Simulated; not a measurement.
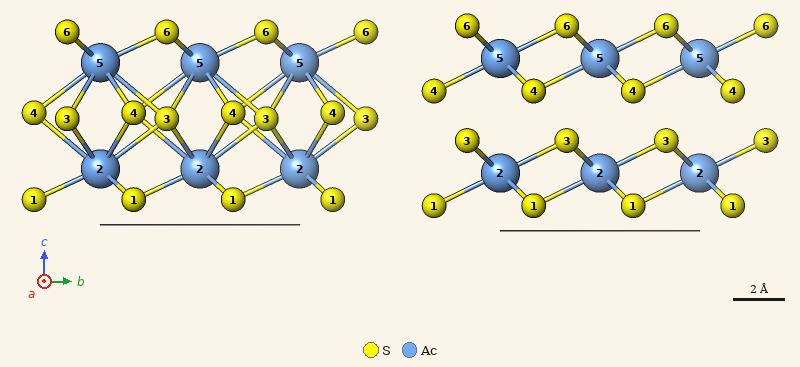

Two geometries of a slab of composition AcS2 (cut from the P-3m1 phase), drawn at one scale. One is the start of a relaxation, the other its converged end. The picture is a ball-and-stick view of the 1 × 2 repeat of the cell, outlined in the plane, without the vacuum, seen along the a axis.

All numbers below come from DFT PBE+D3(BJ), scalar-relativistic, plane waves, PAW. Set-up: plane-wave cutoff 600 eV; k-point mesh 9 × 9 × 1; occupations gaussian; smearing width 0.1 eV; no spin polarisation; dipole correction; atoms relaxed in a fixed cell; force threshold 0.02 eV/Å; at most 60 steps.

Which of the two is the end point?

The left one is the relaxed one. The slab is the (0 0 1) face of AcS2. The largest moves relative to the structure's centre, 0.86 Å, are those of S3 and S4. S3 goes along the normal (+c). Largest moves by element: S 0.86 Å, Ac 0.17 Å. The cell doesn't change. Among the contacts that change: Ac2–S4 4.195 → 3.453 Å, S3–S4 3.289 → 2.648 Å, Ac2–S3 2.939 → 3.306 Å, Ac5–S6 2.939 → 2.907 Å. New near contacts form: Ac2–S4 (4.19 → 3.45 Å), S3–Ac5 (4.19 → 3.45 Å). Among the angles between lasting bonds that change: Ac5–S4–Ac5 102.0° → 87.4°, S4–Ac5–S4 102.0° → 87.4°, S4–Ac5–S6 180.0° → 167.8°. Over 8 geometry steps the energy falls by 0.921 eV per cell of the calculation. Largest force component: 0.41 eV/Å at the start, 0.0027 eV/Å at the end. The run took 3.3 min on 2 threads of Arm Neoverse V1, on a shared host, peak memory 1.5 GiB.
